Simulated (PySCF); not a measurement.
Frequency calculation of SiHCl

SiHCl, computed with RKS PBE0-D4/def2-TZVP, density fitting (PySCF 2.14.0).

The geometry comes from this level: PBE0-D4/def2-TZVP.

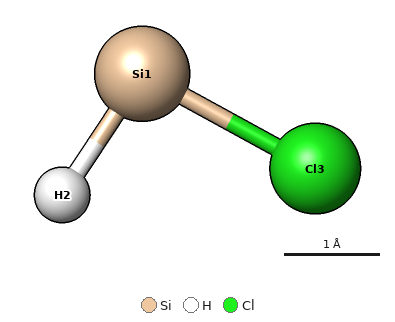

Figure 1. The input geometry (ball-and-stick view, seen on its broad side; atoms are numbered from 1 in the order of the input). Bond lengths as drawn: Cl–Si 2.08 Å and H–Si 1.53 Å.

### The input
```python
import json, numpy as np
from pyscf import gto, scf, dft, mp, cc
EV, BOHR = 27.211386245988, 0.529177210903
mol = gto.M(atom="""
Si -0.827839 1.544288 0.450380
H -0.641280 2.310267 -0.859992
Cl 1.061255 1.999756 1.184208
""", basis="def2-tzvp", charge=0, spin=0, max_memory=8670, verbose=0)
def mean_field(mol, dm=None):
    mf = dft.RKS(mol, xc="pbe0").density_fit()
    mf.conv_tol = 1e-9; mf.grids.level = 4
    mf.kernel(dm0=dm)
    if not mf.converged: mf = mf.newton().run(mf.mo_coeff, mf.mo_occ)
    assert mf.converged
    return mf
def d4(mol):
    from pyscf.dispersion.dftd4 import DFTD4Dispersion
    real = gto.M(atom=[(mol.atom_pure_symbol(i), mol.atom_coord(i)) for i in range(3)], unit='B', charge=mol.charge, spin=None, basis='def2-svp', verbose=0)
    r = DFTD4Dispersion(real, xc="pbe0", atm=True).get_dispersion(grad=True); return r["energy"], r["gradient"]
def energy_and_gradient(mol, dm=None):
    mf = mean_field(mol, dm); e, g = d4(mol)
    return mf, (mf.e_tot + e) * EV, (mf.nuc_grad_method().kernel()[:3] + g) * EV / BOHR
out = {}
from pyscf.hessian import thermo
mf = mean_field(mol); n = mol.natm; h = mf.Hessian().kernel(); x0 = mol.atom_coords()
for i in range(n):
    for a in range(3):
        g = []
        for s in (1, -1):
            x = x0.copy(); x[i, a] += s * 0.005; g.append(d4(mol.set_geom_(x, unit='B', inplace=False))[1])
        h[i, :, a, :] += (g[0] - g[1]) / 0.01
for i in range(n): h[i, i] -= h[i].sum(0)  # translational sum rule: the analytic Hessian lacks the grid's response
w = thermo.harmonic_analysis(mol, h, imaginary_freq=False)['freq_wavenumber']; r = w[w > 0] * 1.239842e-4; T = [298.15, 498.15, 698.15, 898.15]
print("Vibrations: " + " ".join(f"{a:.2f}" for a in w) + f" cm⁻¹, zero-point energy {r.sum() / 2:.6f} eV")
A = [r.sum() / 2 + 8.617333e-5 * t * np.log(1 - np.exp(-r / 8.617333e-5 / t)).sum() for t in T]
out.update(energy=(mf.e_tot + d4(mol)[0]) * EV, converged=True, hessian=(h.transpose(0, 2, 1, 3).reshape(3 * n, -1) * EV / BOHR**2).round(5).tolist(), temperatures=T, free_energy=A)
out['s2'] = mf.spin_square()[0]; out['nelec'] = mol.nelec
print(f"Total energy {out['energy']:.6f} eV, <S^2> {out['s2']:.4f}")
json.dump(out, open("out.json", "w"), default=float)
```

Hardware: 4 threads of Intel Xeon @ 2.50GHz, 180 GiB of memory available, shared host.

Command:
```bash
OMP_NUM_THREADS=4 python run.py
```

### What the program printed
```
Vibrations: 525.06 811.99 2017.30 cm⁻¹, zero-point energy 0.207943 eV
Total energy -20409.310520 eV, <S^2> 0.0000
```

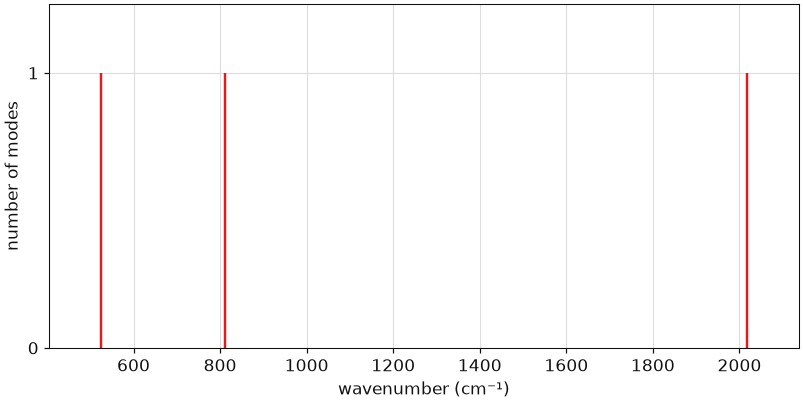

Figure 2. Harmonic vibrational wavenumbers from the force constants; neighbouring modes closer than 7 cm⁻¹ are counted in one stick. 3 modes from 525 to 2017 cm⁻¹, none imaginary.

### Results in brief

```tsv
quantity	value
outcome	converged
total energy	−20409.3105 eV
wall time	25 s (CPU time 74 s)
peak memory	1.1 GiB
```
